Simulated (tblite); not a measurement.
# Geometry relaxation, with input and output: C$_{3}$H$_{6}$FGa

The run: geometry relaxation of C$_{3}$H$_{6}$FGa, SMILES C[C]([GaH2])=CF. Method and program: GFN2-xTB, R-SCC (tblite 0.8.0).

The geometry comes from this level: GFN2-xTB.

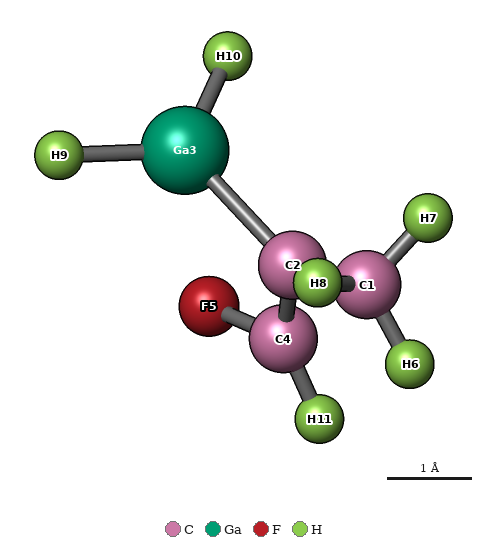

The starting structure (ball-and-stick view, seen at a tilt; atoms are numbered from 1 in the order of the input). Sticks mark near contacts. Bond lengths as drawn: C–C 1.32 to 1.50 Å, C–F 1.42 Å, C–Ga 2.04 Å, C–H 1.08 to 1.09 Å and Ga–H 1.56 Å.

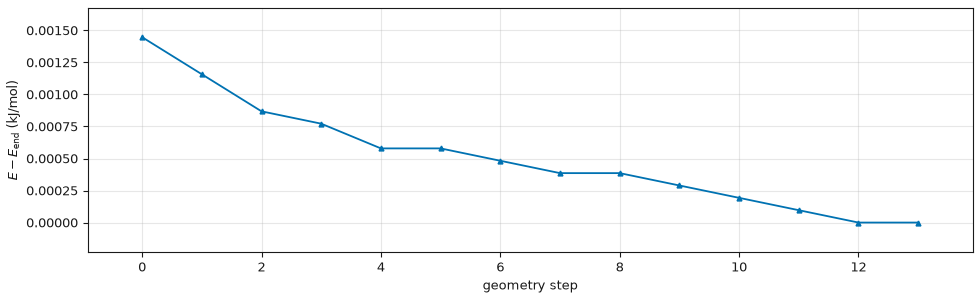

Progress of the relaxation, step by step (steps are counted from 0). No atom moves by more than 0.005 Å after the best rigid fit. The energy falls by next to nothing (0.0 kJ/mol) in 13 geometry steps. Largest force component: 0.0097 eV/Å at the start, 0.0014 eV/Å at the end.

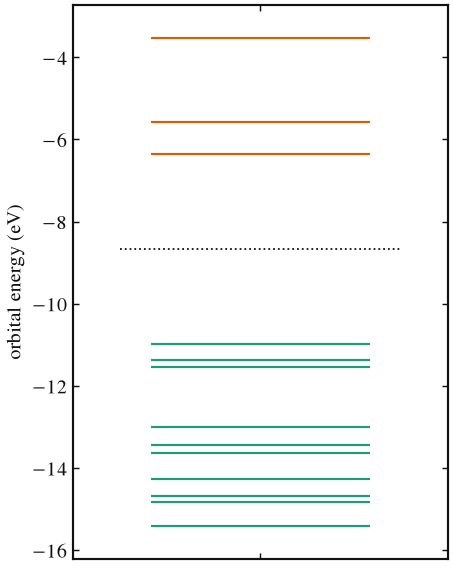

Orbital energies near the frontier; the dotted line parts filled from empty levels, and levels within 0.02 eV of each other stand side by side. Highest filled −10.98 eV, lowest empty −6.36 eV, 4.62 eV apart.

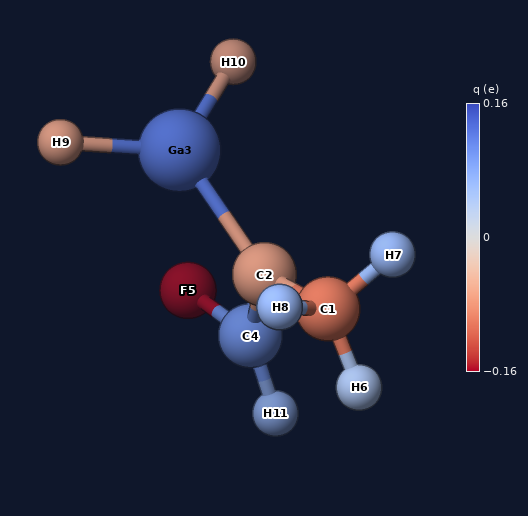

Mulliken charges, as the colour of each atom (ball-and-stick view, seen at a tilt; atoms are numbered from 1 in the order of the input). By element: C −0.10 to +0.09, Ga +0.12, F −0.16 and H −0.06 to +0.06 e.

These pictures come from the run below.

## Input file (job.py)
```python
"""GFN2-xTB geometry optimisation"""
import json
import numpy as np
from tblite.interface import Calculator
from tblite.interface import symbols_to_numbers
from scipy.optimize import minimize

symbols = list(map(str, np.loadtxt("geom.xyz", skiprows=2, usecols=0, dtype=str, ndmin=1)))
numbers = np.array(symbols_to_numbers(symbols))
positions = np.loadtxt("geom.xyz", skiprows=2, usecols=(1, 2, 3), ndmin=2) / 0.5291772

calc = Calculator("GFN2-xTB", numbers, positions, charge=0, uhf=0)
calc.set("verbosity", 0)
calc.set("accuracy", 0.01)
last, frames, energies, grads = [None], [], [], []

def fun(x):
    calc.update(x.reshape(-1, 3))
    last[0] = calc.singlepoint(last[0])
    return float(last[0].get('energy')), last[0].get('gradient').ravel()

def show(x):
    e, g = fun(x)
    frames.append(x.reshape(-1, 3).tolist())
    energies.append(e)
    grads.append(g.reshape(-1, 3).tolist())
    print(f"{len(energies) - 1:4d} {e:16.9f} {np.abs(g).max():12.3e} {np.linalg.norm(g):12.3e}")

print("step      energy/Eh       max grad     grad norm")
show(positions.ravel())
opt = minimize(fun, positions.ravel(), jac=True, method="BFGS", callback=show, options={"gtol": 3e-05, "maxiter": 500})
print("converged:", opt.success, "-", opt.message)
fun(opt.x)
wfn = last[0]
final = opt.x.reshape(-1, 3)
print("final geometry (angstrom)")
for s, p in zip(symbols, final * 0.529177210903):
    print(f"{s:<2} {p[0]:12.6f} {p[1]:12.6f} {p[2]:12.6f}")
print(f"E(total): {wfn.get('energy'):.8f} Eh")
eps = np.atleast_2d(wfn.get("orbital-energies")) * 27.211386
occ = np.atleast_2d(wfn.get("orbital-occupations"))
filled = occ.sum(axis=0) if eps.shape[0] == 1 else occ[0]
homo = np.nonzero(filled > 0.5)[0].max()
print(f"HOMO {eps[0, homo]:.4f} eV")
if homo + 1 < eps.shape[1]:
    print(f"LUMO {eps[0, homo + 1]:.4f} eV, gap {eps[0, homo + 1] - eps[0, homo]:.4f} eV")
mu = wfn.get("dipole") * 2.541746
print(f"|mu|: {np.linalg.norm(mu):.4f} D, components " + " ".join(f"{c:.4f}" for c in mu))
q = wfn.get("charges")
print("Charges:", " ".join(f"{s}{i + 1}={c:+.4f}" for i, (s, c) in enumerate(zip(symbols, q))))
out = {k: np.asarray(wfn.get(k)).tolist() for k in ("energy", "gradient", "charges", "dipole", "orbital-energies", "orbital-occupations")}
out.update(symbols=symbols, positions=(positions * 0.529177210903).tolist(), final=final.tolist(), frames=frames, step_energies=energies, grads=grads, success=bool(opt.success))
json.dump(out, open("results.json", "w"))
```

## File geom.xyz
```
11

C     -1.269590    -0.360360     1.049680
C     -0.148360    -0.091150     0.097000
Ga     1.177630     1.370100    -0.409160
C      0.248240    -0.993410    -0.784120
F      1.325140    -0.565080    -1.606670
H     -1.686460    -1.358650     0.913600
H     -0.910540    -0.257990     2.073990
H     -2.057150     0.378960     0.903440
H      0.807110     2.426070    -1.495610
H      2.568040     1.450390     0.293510
H     -0.054080    -1.998880    -1.035660
```

Launch command:
```bash
python job.py
```

## What the program printed
```
step      energy/Eh       max grad     grad norm
   0    -15.357546393    1.888e-04    4.105e-04
   1    -15.357546524    1.053e-04    2.528e-04
   2    -15.357546631    1.033e-04    1.830e-04
   3    -15.357546672    8.369e-05    1.718e-04
   4    -15.357546727    4.644e-05    1.341e-04
   5    -15.357546753    3.972e-05    1.119e-04
   6    -15.357546774    4.680e-05    1.059e-04
   7    -15.357546794    4.612e-05    1.138e-04
   8    -15.357546820    4.497e-05    1.299e-04
   9    -15.357546854    5.166e-05    1.457e-04
  10    -15.357546893    5.285e-05    1.465e-04
  11    -15.357546926    4.812e-05    1.227e-04
  12    -15.357546948    3.552e-05    9.293e-05
  13    -15.357546961    2.666e-05    7.740e-05
converged: True - Optimization terminated successfully.
final geometry (angstrom)
C     -1.269717    -0.360275     1.049576
C     -0.148304    -0.090180     0.097032
Ga     1.178330     1.370001    -0.409934
C      0.248018    -0.993157    -0.783570
F      1.324755    -0.565792    -1.607090
H     -1.685068    -1.358713     0.912841
H     -0.911043    -0.259184     2.073913
H     -2.058022     0.378248     0.903760
H      0.807974     2.426831    -1.495814
H      2.568144     1.451010     0.293647
H     -0.055088    -1.998789    -1.034360
E(total): -15.35754696 Eh
HOMO -10.9777 eV
LUMO -6.3611 eV, gap 4.6166 eV
|mu|: 2.5970 D, components -1.9127 -1.3209 1.1580
Charges: C1=-0.0987 C2=-0.0655 Ga3=+0.1190 C4=+0.0942 F5=-0.1562 H6=+0.0428 H7=+0.0638 H8=+0.0638 H9=-0.0637 H10=-0.0636 H11=+0.0642
```

## Trajectory as extended XYZ (Å, eV, eV/Å), 14 frames, from step=0 to step=13
```
11
Properties=species:S:1:pos:R:3:forces:R:3 step=0 energy=-417.90013
C    -1.2696   -0.3604    1.0497   -0.0070  -0.0039   0.0036
C    -0.1484   -0.0911    0.0970    0.0045   0.0043  -0.0001
Ga    1.1776    1.3701   -0.4092    0.0006  -0.0036   0.0011
C     0.2482   -0.9934   -0.7841    0.0005   0.0023   0.0022
F     1.3251   -0.5651   -1.6067    0.0020   0.0005  -0.0032
H    -1.6865   -1.3586    0.9136    0.0076   0.0097   0.0034
H    -0.9105   -0.2580    2.0740   -0.0027  -0.0059  -0.0060
H    -2.0572    0.3790    0.9034   -0.0021  -0.0012   0.0002
H     0.8071    2.4261   -1.4956    0.0005   0.0022  -0.0012
H     2.5680    1.4504    0.2935   -0.0008   0.0009  -0.0002
H    -0.0541   -1.9989   -1.0357   -0.0031  -0.0052   0.0003
11
Properties=species:S:1:pos:R:3:forces:R:3 step=1 energy=-417.90013
C    -1.2697   -0.3604    1.0497   -0.0026   0.0011   0.0004
C    -0.1483   -0.0911    0.0970    0.0013   0.0032   0.0021
Ga    1.1776    1.3701   -0.4092    0.0009  -0.0025   0.0004
C     0.2482   -0.9934   -0.7841    0.0005  -0.0003   0.0006
F     1.3252   -0.5651   -1.6067    0.0014   0.0002  -0.0026
H    -1.6864   -1.3585    0.9136    0.0053   0.0048   0.0024
H    -0.9106   -0.2581    2.0739   -0.0021  -0.0054  -0.0035
H    -2.0572    0.3790    0.9034   -0.0024  -0.0011   0.0003
H     0.8071    2.4261   -1.4956    0.0006   0.0018  -0.0008
H     2.5680    1.4504    0.2935   -0.0007   0.0009  -0.0001
H    -0.0541   -1.9989   -1.0357   -0.0023  -0.0026   0.0009
11
Properties=species:S:1:pos:R:3:forces:R:3 step=2 energy=-417.90013
C    -1.2697   -0.3604    1.0497    0.0022   0.0053  -0.0028
C    -0.1483   -0.0910    0.0970   -0.0002  -0.0009   0.0005
Ga    1.1777    1.3700   -0.4091    0.0011  -0.0008  -0.0009
C     0.2483   -0.9934   -0.7841   -0.0003   0.0001   0.0014
F     1.3252   -0.5651   -1.6068   -0.0001  -0.0004  -0.0011
H    -1.6862   -1.3584    0.9137    0.0022  -0.0013   0.0007
H    -0.9106   -0.2582    2.0738   -0.0010  -0.0040   0.0004
H    -2.0572    0.3789    0.9034   -0.0031  -0.0003   0.0003
H     0.8071    2.4261   -1.4956    0.0008   0.0009  -0.0001
H     2.5680    1.4504    0.2935   -0.0004   0.0008   0.0001
H    -0.0542   -1.9990   -1.0356   -0.0013   0.0006   0.0016
11
Properties=species:S:1:pos:R:3:forces:R:3 step=3 energy=-417.90013
C    -1.2698   -0.3603    1.0497    0.0027   0.0043  -0.0029
C    -0.1482   -0.0910    0.0971   -0.0005  -0.0006   0.0003
Ga    1.1777    1.3700   -0.4091    0.0010   0.0000  -0.0014
C     0.2483   -0.9934   -0.7840   -0.0001  -0.0012   0.0003
F     1.3252   -0.5651   -1.6068   -0.0009  -0.0007  -0.0003
H    -1.6862   -1.3584    0.9137    0.0014  -0.0023  -0.0001
H    -0.9107   -0.2583    2.0738   -0.0005  -0.0029   0.0016
H    -2.0573    0.3789    0.9034   -0.0031   0.0002   0.0002
H     0.8072    2.4262   -1.4957    0.0009   0.0006   0.0003
H     2.5680    1.4504    0.2935   -0.0001   0.0008   0.0002
H    -0.0542   -1.9990   -1.0356   -0.0007   0.0019   0.0019
11
Properties=species:S:1:pos:R:3:forces:R:3 step=4 energy=-417.90014
C    -1.2697   -0.3602    1.0497    0.0014   0.0008  -0.0013
C    -0.1482   -0.0910    0.0971    0.0001   0.0000  -0.0012
Ga    1.1777    1.3699   -0.4092    0.0008   0.0009  -0.0021
C     0.2483   -0.9934   -0.7840    0.0002  -0.0009  -0.0002
F     1.3252   -0.5651   -1.6069   -0.0019  -0.0012   0.0008
H    -1.6860   -1.3583    0.9138    0.0006  -0.0023  -0.0013
H    -0.9107   -0.2585    2.0738    0.0000  -0.0010   0.0023
H    -2.0574    0.3789    0.9035   -0.0022   0.0005   0.0001
H     0.8072    2.4262   -1.4957    0.0010   0.0001   0.0006
H     2.5680    1.4505    0.2935    0.0003   0.0007   0.0003
H    -0.0543   -1.9990   -1.0355   -0.0004   0.0024   0.0018
11
Properties=species:S:1:pos:R:3:forces:R:3 step=5 energy=-417.90014
C    -1.2697   -0.3601    1.0496   -0.0001  -0.0014   0.0003
C    -0.1482   -0.0910    0.0971    0.0002   0.0010  -0.0012
Ga    1.1778    1.3699   -0.4092    0.0007   0.0011  -0.0020
C     0.2483   -0.9934   -0.7840    0.0004  -0.0003  -0.0004
F     1.3252   -0.5651   -1.6069   -0.0018  -0.0014   0.0009
H    -1.6859   -1.3583    0.9138    0.0005  -0.0014  -0.0018
H    -0.9107   -0.2586    2.0738    0.0001   0.0000   0.0016
H    -2.0575    0.3789    0.9035   -0.0010   0.0001   0.0001
H     0.8072    2.4263   -1.4957    0.0010   0.0001   0.0006
H     2.5680    1.4505    0.2935    0.0004   0.0006   0.0003
H    -0.0543   -1.9990   -1.0355   -0.0005   0.0016   0.0015
11
Properties=species:S:1:pos:R:3:forces:R:3 step=6 energy=-417.90014
C    -1.2697   -0.3601    1.0496   -0.0011  -0.0024   0.0014
C    -0.1482   -0.0909    0.0971   -0.0001   0.0016  -0.0008
Ga    1.1778    1.3699   -0.4093    0.0007   0.0009  -0.0016
C     0.2483   -0.9934   -0.7840    0.0002   0.0007   0.0000
F     1.3252   -0.5652   -1.6069   -0.0011  -0.0013   0.0004
H    -1.6858   -1.3583    0.9138    0.0006  -0.0005  -0.0020
H    -0.9108   -0.2587    2.0738   -0.0001   0.0006   0.0005
H    -2.0576    0.3789    0.9035    0.0003  -0.0007   0.0003
H     0.8073    2.4263   -1.4956    0.0010   0.0003   0.0003
H     2.5680    1.4505    0.2935    0.0004   0.0006   0.0003
H    -0.0544   -1.9990   -1.0354   -0.0008   0.0002   0.0012
11
Properties=species:S:1:pos:R:3:forces:R:3 step=7 energy=-417.90014
C    -1.2697   -0.3601    1.0496   -0.0014  -0.0024   0.0018
C    -0.1482   -0.0909    0.0970   -0.0007   0.0019   0.0001
Ga    1.1779    1.3699   -0.4094    0.0006   0.0005  -0.0008
C     0.2483   -0.9934   -0.7839   -0.0003   0.0013   0.0006
F     1.3251   -0.5652   -1.6069   -0.0002  -0.0011  -0.0004
H    -1.6858   -1.3584    0.9137    0.0005   0.0001  -0.0021
H    -0.9108   -0.2588    2.0738   -0.0003   0.0009  -0.0006
H    -2.0577    0.3789    0.9035    0.0014  -0.0016   0.0004
H     0.8073    2.4263   -1.4956    0.0009   0.0006  -0.0002
H     2.5680    1.4506    0.2935    0.0004   0.0005   0.0002
H    -0.0544   -1.9990   -1.0353   -0.0010  -0.0009   0.0009
11
Properties=species:S:1:pos:R:3:forces:R:3 step=8 energy=-417.90014
C    -1.2697   -0.3601    1.0496   -0.0009  -0.0015   0.0013
C    -0.1482   -0.0908    0.0970   -0.0014   0.0017   0.0012
Ga    1.1779    1.3699   -0.4095    0.0005  -0.0001   0.0003
C     0.2483   -0.9934   -0.7839   -0.0012   0.0017   0.0014
F     1.3250   -0.5653   -1.6069    0.0009  -0.0006  -0.0012
H    -1.6856   -1.3584    0.9136    0.0003   0.0003  -0.0019
H    -0.9108   -0.2589    2.0739   -0.0004   0.0010  -0.0015
H    -2.0578    0.3788    0.9035    0.0021  -0.0023   0.0007
H     0.8074    2.4263   -1.4956    0.0007   0.0011  -0.0009
H     2.5680    1.4506    0.2936    0.0003   0.0004   0.0000
H    -0.0545   -1.9989   -1.0352   -0.0011  -0.0016   0.0008
11
Properties=species:S:1:pos:R:3:forces:R:3 step=9 energy=-417.90014
C    -1.2697   -0.3601    1.0496    0.0003  -0.0003   0.0001
C    -0.1482   -0.0906    0.0970   -0.0017   0.0010   0.0020
Ga    1.1780    1.3700   -0.4096    0.0003  -0.0007   0.0014
C     0.2483   -0.9933   -0.7839   -0.0022   0.0014   0.0018
F     1.3249   -0.5654   -1.6069    0.0017  -0.0001  -0.0017
H    -1.6855   -1.3585    0.9135   -0.0001   0.0001  -0.0015
H    -0.9109   -0.2590    2.0739   -0.0005   0.0009  -0.0019
H    -2.0579    0.3787    0.9036    0.0022  -0.0027   0.0008
H     0.8075    2.4264   -1.4956    0.0006   0.0016  -0.0017
H     2.5680    1.4507    0.2936    0.0003   0.0003  -0.0002
H    -0.0546   -1.9989   -1.0350   -0.0010  -0.0015   0.0008
11
Properties=species:S:1:pos:R:3:forces:R:3 step=10 energy=-417.90014
C    -1.2698   -0.3602    1.0496    0.0016   0.0007  -0.0013
C    -0.1482   -0.0905    0.0970   -0.0012   0.0000   0.0021
Ga    1.1781    1.3700   -0.4098    0.0000  -0.0011   0.0024
C     0.2482   -0.9933   -0.7838   -0.0027   0.0006   0.0016
F     1.3249   -0.5656   -1.6070    0.0016   0.0006  -0.0014
H    -1.6853   -1.3586    0.9133   -0.0004  -0.0003  -0.0010
H    -0.9109   -0.2591    2.0739   -0.0003   0.0006  -0.0017
H    -2.0579    0.3786    0.9036    0.0015  -0.0023   0.0009
H     0.8077    2.4265   -1.4956    0.0004   0.0019  -0.0023
H     2.5681    1.4508    0.2936    0.0002   0.0001  -0.0003
H    -0.0548   -1.9988   -1.0348   -0.0007  -0.0007   0.0011
11
Properties=species:S:1:pos:R:3:forces:R:3 step=11 energy=-417.90014
C    -1.2698   -0.3602    1.0496    0.0020   0.0009  -0.0020
C    -0.1483   -0.0903    0.0970   -0.0001  -0.0008   0.0013
Ga    1.1783    1.3700   -0.4099   -0.0004  -0.0010   0.0025
C     0.2482   -0.9932   -0.7837   -0.0022  -0.0002   0.0006
F     1.3248   -0.5657   -1.6070    0.0006   0.0009  -0.0003
H    -1.6852   -1.3586    0.9130   -0.0006  -0.0006  -0.0004
H    -0.9110   -0.2591    2.0739    0.0001   0.0003  -0.0010
H    -2.0580    0.3784    0.9037    0.0003  -0.0013   0.0007
H     0.8078    2.4267   -1.4957    0.0004   0.0016  -0.0023
H     2.5681    1.4509    0.2936    0.0002  -0.0001  -0.0003
H    -0.0549   -1.9988   -1.0346   -0.0003   0.0004   0.0013
11
Properties=species:S:1:pos:R:3:forces:R:3 step=12 energy=-417.90014
C    -1.2697   -0.3603    1.0496    0.0014   0.0003  -0.0016
C    -0.1483   -0.0902    0.0970    0.0010  -0.0011   0.0004
Ga    1.1783    1.3700   -0.4099   -0.0007  -0.0004   0.0018
C     0.2481   -0.9932   -0.7836   -0.0009  -0.0005  -0.0007
F     1.3248   -0.5658   -1.6071   -0.0006   0.0008   0.0009
H    -1.6851   -1.3587    0.9129   -0.0005  -0.0005  -0.0001
H    -0.9110   -0.2592    2.0739    0.0004   0.0000  -0.0004
H    -2.0580    0.3783    0.9037   -0.0007  -0.0004   0.0004
H     0.8079    2.4268   -1.4957    0.0006   0.0010  -0.0018
H     2.5681    1.4510    0.2937    0.0003  -0.0002  -0.0003
H    -0.0550   -1.9988   -1.0345   -0.0002   0.0008   0.0014
11
Properties=species:S:1:pos:R:3:forces:R:3 step=13 energy=-417.90014
C    -1.2697   -0.3603    1.0496    0.0003  -0.0003  -0.0006
C    -0.1483   -0.0902    0.0970    0.0014  -0.0009  -0.0002
Ga    1.1783    1.3700   -0.4099   -0.0008   0.0004   0.0010
C     0.2480   -0.9932   -0.7836    0.0002  -0.0002  -0.0013
F     1.3248   -0.5658   -1.6071   -0.0012   0.0006   0.0014
H    -1.6851   -1.3587    0.9128   -0.0002  -0.0002   0.0000
H    -0.9110   -0.2592    2.0739    0.0006  -0.0001  -0.0001
H    -2.0580    0.3782    0.9038   -0.0010   0.0001   0.0001
H     0.8080    2.4268   -1.4958    0.0007   0.0004  -0.0011
H     2.5681    1.4510    0.2937    0.0004  -0.0002  -0.0002
H    -0.0551   -1.9988   -1.0344   -0.0003   0.0006   0.0011
```

## Results in brief

```json
{"quantity": "outcome", "value": "converged"}
{"quantity": "total energy", "value": "−15.357547 hartree"}
{"quantity": "basis functions", "value": "31"}
{"quantity": "largest force", "value": "0.002 eV/Å"}
{"quantity": "HOMO", "value": "−10.98 eV"}
{"quantity": "LUMO", "value": "−6.36 eV"}
{"quantity": "dipole moment", "value": "2.60 D"}
{"quantity": "hardware", "value": "1 thread of Intel Xeon @ 2.50GHz (Skylake/Cascade Lake), 189 GiB of memory available, shared host"}
{"quantity": "wall time", "value": "1.3 s"}
{"quantity": "peak memory", "value": "0.081 GiB"}
```
